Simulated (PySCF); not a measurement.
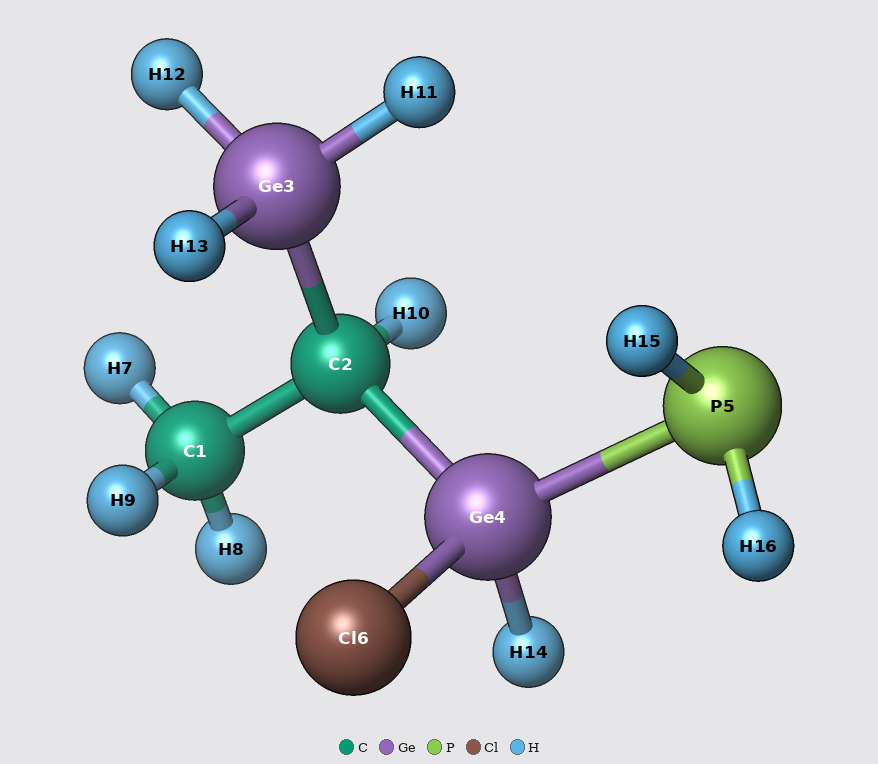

The geometry was computed by an optimisation with GFN2-xTB. No frequency run is at hand to confirm it as a minimum. Properties computed with B3LYP/pcJ-1 (pcSseg-1 on Ge) indirect spin-spin coupling, non-relativistic, gas phase (PySCF 2.14.0). Isotopes: 13C, 1H, 31P.

Give the spin–spin coupling constants of these pairs, with the number of bonds between them: P5/H15, P5/H16, C2/P5, P5/H14, C1/P5.

```csv
pair,bonds apart,J (Hz)
"P5, H15",1,194.2
"P5, H16",1,190.3
"C2, P5",2,4.8
"P5, H14",2,30.5
"C1, P5",3,2.1
```

The geometry is semi-empirical. Around Ge, P such bond lengths and angles can be off by a tenth of an ångström or more and by several degrees, and values that hang on the shape move with them.

Timing: the PySCF run behind this (16 atoms in its input) needed 5.5 min of wall time on one thread of Intel Xeon at 2.5 GHz, with a peak memory of 1.4 GiB. The host was shared, so the time is rough.
